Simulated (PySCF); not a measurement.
**C$_{4}$H$_{5}$Ga: geometry relaxation**

The run: geometry relaxation of C$_{4}$H$_{5}$Ga, SMILES C=CC#[C][GaH2]. Method and program: PBE0-D3(BJ)/def2-SVP geometry optimisation, gas phase (PySCF 2.14.0).

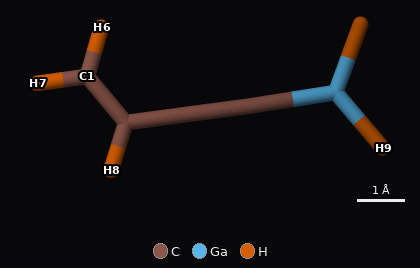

The starting structure (stick view, seen on its broad side; atoms are numbered from 1 in the order of the input). Sticks mark near contacts.

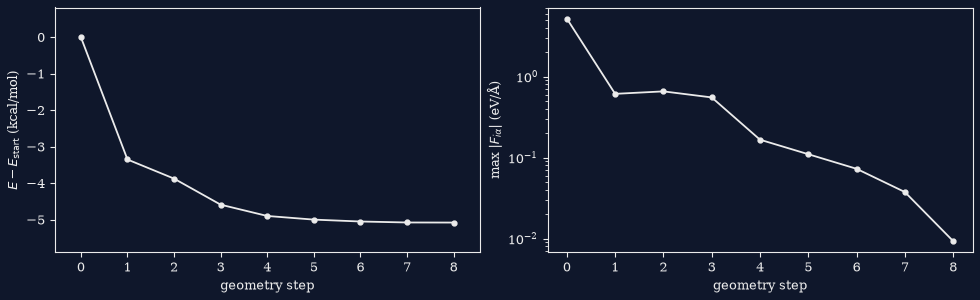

Progress of the relaxation, step by step (steps are counted from 0).

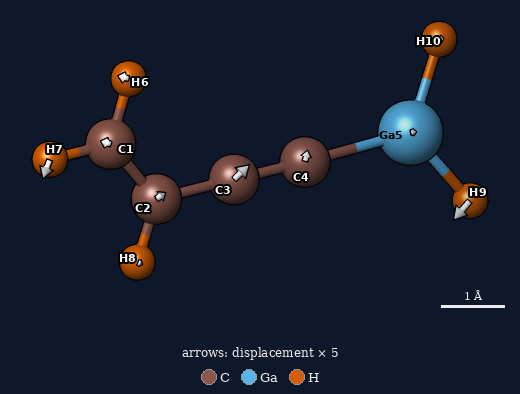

The starting structure with the displacements as white arrows, magnified 5 times (ball-and-stick view, seen at a tilt). The two geometries are laid on each other by the best rigid fit. After 8 geometry steps the energy has fallen by 5.08 kcal/mol. The largest force component goes from 5.2 to 0.0093 eV/Å. The atom that moves furthest after the best rigid fit is H9 (0.087 Å). By element the largest moves are H 0.087 Å, C 0.074 Å, Ga 0.023 Å. Distances before and after: C3–C4 1.272 → 1.227 Å, C1–C2 1.297 → 1.342 Å, C2–H8 1.065 → 1.097 Å, C2–C3 1.396 → 1.421 Å. Among the angles that change: H6–C1–H7 113.8° → 117.8°, H9–Ga5–H10 119.5° → 123.2°, C1–C2–H8 122.6° → 119.5°. (Atoms are counted from 1 in the order of the input.)

The input and output of the run follow.

### Input file
```
{"job": {"xc": "PBE0", "basis": "def2-SVP", "d3": "d3bj", "grid": 1, "shake": 0.01, "kind": "geom"}, "charge": 0, "multiplicity": 1}
C     -2.284530     0.806370     0.123070
C     -1.621820    -0.305480     0.211090
C     -0.227330    -0.344590     0.268180
C      1.042920    -0.383840     0.327470
Ga     2.952120    -0.396260     0.392310
H     -1.815230     1.793860     0.084490
H     -3.370640     0.833760     0.071600
H     -2.098600    -1.257260     0.240750
H      3.736290    -1.712950     0.676690
H      3.737250     0.945450     0.212050
```

The first line tells a small driver script what to run in PySCF; the rest is the geometry in Å.

Command:
```bash
OMP_NUM_THREADS=1 python <driver script> task.json out
```

### What the program printed
```
step   0  E = -2079.37945617  max force = 0.100889
step   1  E = -2079.38479440  max force = 0.011890
step   2  E = -2079.38562899  max force = 0.012756
step   3  E = -2079.38676586  max force = 0.010741
step   4  E = -2079.38725873  max force = 0.003230
step   5  E = -2079.38741771  max force = 0.002137
step   6  E = -2079.38750027  max force = 0.001413
step   7  E = -2079.38754269  max force = 0.000728
step   8  E = -2079.38754614  max force = 0.000180
optimisation converged
```

### Trajectory as extended XYZ (Å, eV, eV/Å), 9 frames, from step=0 to step=8
```
10
Properties=species:S:1:pos:R:3:forces:R:3 step=0 energy=-56582.79706
C    -2.2845    0.8064    0.1231   -1.8686   2.7837  -0.2649
C    -1.6218   -0.3055    0.2111    1.4102  -1.4079   0.1129
C    -0.2273   -0.3446    0.2682    5.1879  -0.1741   0.2706
C     1.0429   -0.3838    0.3275   -3.8415   0.0841  -0.2212
Ga    2.9521   -0.3963    0.3923    0.0407   0.1062   0.0876
H    -1.8152    1.7939    0.0845    0.2308  -0.1365   0.0287
H    -3.3706    0.8338    0.0716   -0.2496  -0.1728   0.0198
H    -2.0986   -1.2573    0.2407   -0.7725  -0.9917   0.0308
H     3.7363   -1.7129    0.6767   -0.0603  -0.1474  -0.0141
H     3.7372    0.9455    0.2120   -0.0771   0.0564  -0.0500
10
Properties=species:S:1:pos:R:3:forces:R:3 step=1 energy=-56582.94233
C    -2.2881    0.9396    0.1188    0.0339   0.0342  -0.0211
C    -1.5740   -0.1914    0.2097   -0.0215  -0.0020   0.0029
C    -0.1575   -0.2810    0.2707    0.1825  -0.6114   0.0111
C     1.0259   -0.6216    0.3272   -0.1637   0.6050  -0.0260
Ga    2.9343   -0.5546    0.4056    0.0948   0.0193   0.0182
H    -1.8111    1.9194    0.0823    0.0857   0.0675   0.0092
H    -3.3768    0.9135    0.0729   -0.0875  -0.0408   0.0075
H    -2.0912   -1.1594    0.2393   -0.0431   0.0469   0.0053
H     3.7834   -1.8359    0.6768   -0.0333  -0.0738  -0.0015
H     3.6056    0.8502    0.2044   -0.0477  -0.0449  -0.0056
10
Properties=species:S:1:pos:R:3:forces:R:3 step=2 energy=-56582.96504
C    -2.2530    0.9306    0.1195   -0.1440   0.0154  -0.0014
C    -1.5965   -0.2354    0.2089    0.1410   0.2320  -0.0073
C    -0.1787   -0.3187    0.2675   -0.0923  -0.6559   0.0140
C     1.0162   -0.6005    0.3237    0.1111   0.5094  -0.0125
Ga    2.9242   -0.5137    0.4065    0.0317  -0.1286   0.0065
H    -1.7126    1.8806    0.0893   -0.0197  -0.0110  -0.0034
H    -3.3443    0.9620    0.0770   -0.0047   0.0039   0.0008
H    -2.1427   -1.1866    0.2399   -0.0055   0.0497   0.0006
H     3.7368   -1.8221    0.6771    0.0075  -0.0027   0.0003
H     3.6011    0.8826    0.1983   -0.0252  -0.0121   0.0024
10
Properties=species:S:1:pos:R:3:forces:R:3 step=3 energy=-56582.99597
C    -2.2581    0.9243    0.1183    0.1430   0.0541   0.0382
C    -1.5949   -0.2410    0.2054    0.0022   0.0592  -0.0041
C    -0.1768   -0.3613    0.2611   -0.5523  -0.0776  -0.0137
C     1.0328   -0.5389    0.3170    0.3894   0.2686   0.0084
Ga    2.9429   -0.4856    0.4108   -0.0781  -0.3265  -0.0111
H    -1.7069    1.8721    0.0877   -0.1524  -0.0657  -0.0176
H    -3.3540    0.9516    0.0899    0.1631   0.0095  -0.0103
H    -2.1652   -1.1751    0.2428   -0.0012  -0.0842  -0.0008
H     3.6727   -1.8483    0.6782    0.0483   0.0980   0.0029
H     3.6581    0.8810    0.1965    0.0381   0.0645   0.0081
10
Properties=species:S:1:pos:R:3:forces:R:3 step=4 energy=-56583.00938
C    -2.2376    0.9250    0.1213   -0.1475  -0.0718   0.0060
C    -1.6069   -0.2585    0.2067    0.1143   0.1661  -0.0062
C    -0.1917   -0.3882    0.2595   -0.1245   0.0006   0.0086
C     1.0291   -0.4911    0.3122    0.1398   0.0302   0.0048
Ga    2.9411   -0.4924    0.4055   -0.1058  -0.1494   0.0097
H    -1.7005    1.8783    0.0825    0.0279  -0.1118   0.0039
H    -3.3307    0.9571    0.0931    0.0301   0.0458  -0.0075
H    -2.1971   -1.1811    0.2453    0.0104  -0.0287  -0.0012
H     3.6841   -1.8450    0.6776   -0.0161   0.0550  -0.0112
H     3.6607    0.8746    0.2039    0.0715   0.0640  -0.0068
10
Properties=species:S:1:pos:R:3:forces:R:3 step=5 energy=-56583.01371
C    -2.2553    0.9188    0.1222    0.0595  -0.0305  -0.0087
C    -1.6060   -0.2530    0.2094   -0.0571  -0.0455  -0.0010
C    -0.1912   -0.3686    0.2620    0.1099   0.0320   0.0146
C     1.0324   -0.4600    0.3126   -0.0780  -0.0033  -0.0045
Ga    2.9419   -0.4974    0.4025   -0.0417   0.0220   0.0055
H    -1.7023    1.8596    0.0826   -0.0298   0.0581  -0.0008
H    -3.3463    0.9567    0.0883   -0.0040   0.0056   0.0026
H    -2.1820   -1.1857    0.2474    0.0204  -0.0153   0.0019
H     3.6688   -1.8539    0.6737   -0.0034  -0.0093  -0.0065
H     3.6906    0.8623    0.2071    0.0242  -0.0139  -0.0031
10
Properties=species:S:1:pos:R:3:forces:R:3 step=6 energy=-56583.01596
C    -2.2706    0.9149    0.1213    0.0325  -0.0065  -0.0065
C    -1.5973   -0.2427    0.2111   -0.0491  -0.0726  -0.0002
C    -0.1816   -0.3404    0.2649    0.0601   0.0439   0.0060
C     1.0413   -0.4323    0.3148   -0.0488   0.0191  -0.0015
Ga    2.9482   -0.4989    0.4029    0.0039   0.0495  -0.0082
H    -1.7468    1.8722    0.0812    0.0098   0.0346   0.0000
H    -3.3617    0.9274    0.0862   -0.0246  -0.0053   0.0023
H    -2.1539   -1.1876    0.2493    0.0048   0.0063   0.0013
H     3.6366   -1.8749    0.6688    0.0223  -0.0250   0.0021
H     3.7363    0.8411    0.2072   -0.0110  -0.0439   0.0046
10
Properties=species:S:1:pos:R:3:forces:R:3 step=7 energy=-56583.01711
C    -2.2852    0.9097    0.1201   -0.0003   0.0204  -0.0002
C    -1.5923   -0.2359    0.2128   -0.0124  -0.0375   0.0017
C    -0.1748   -0.3098    0.2683   -0.0122   0.0184  -0.0050
C     1.0479   -0.3963    0.3173    0.0141   0.0056   0.0074
Ga    2.9531   -0.5006    0.4029    0.0127   0.0113  -0.0093
H    -1.7806    1.8784    0.0800    0.0083  -0.0029  -0.0006
H    -3.3770    0.9029    0.0847   -0.0052  -0.0091  -0.0002
H    -2.1306   -1.1913    0.2518   -0.0032   0.0109   0.0012
H     3.6132   -1.8938    0.6623    0.0037  -0.0074   0.0023
H     3.7767    0.8154    0.2075   -0.0054  -0.0097   0.0028
10
Properties=species:S:1:pos:R:3:forces:R:3 step=8 energy=-56583.01720
C    -2.2883    0.9080    0.1204   -0.0050   0.0093  -0.0016
C    -1.5919   -0.2356    0.2139    0.0040  -0.0074   0.0022
C    -0.1737   -0.3023    0.2692    0.0057   0.0014  -0.0047
C     1.0496   -0.3850    0.3177   -0.0081   0.0023   0.0045
Ga    2.9547   -0.4998    0.4010    0.0042  -0.0013  -0.0005
H    -1.7860    1.8778    0.0796    0.0027  -0.0030  -0.0002
H    -3.3802    0.8972    0.0847    0.0000  -0.0037   0.0004
H    -2.1268   -1.1925    0.2536   -0.0015   0.0029   0.0017
H     3.6050   -1.8984    0.6596    0.0001  -0.0005  -0.0010
H     3.7880    0.8095    0.2080   -0.0021   0.0000  -0.0009
```

### Key numbers

```csv
quantity,value
outcome,converged
total energy,−2079.387546 hartree
dipole moment,1.15 D
point group,C1
hardware,"1 CPU thread, shared host"
wall time,47 s
peak memory,0.44 GiB
```

Hardware: one thread of Arm Neoverse V1. The machine was shared with other jobs.
